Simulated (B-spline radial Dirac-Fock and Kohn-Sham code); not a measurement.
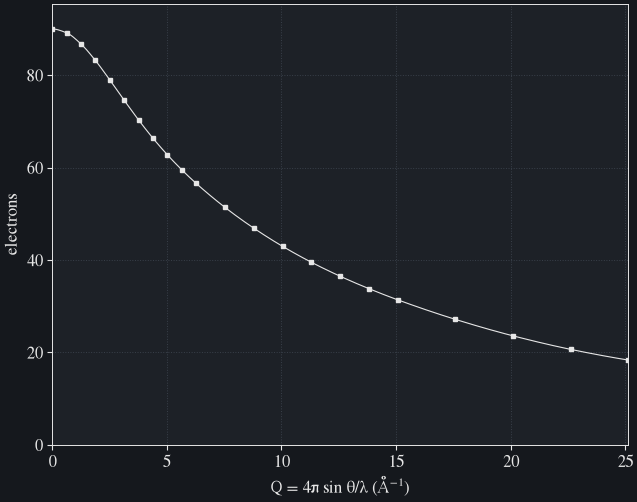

The X-ray form factor f against Q. Method: the spherical Dirac–Fock density (average of configuration) (computed with a B-spline radial code).

> The nuclear charge is 94. What is the species?

Pu⁴⁺: f(0) = 90 electrons, so the charge is 94 − 90 = +4.
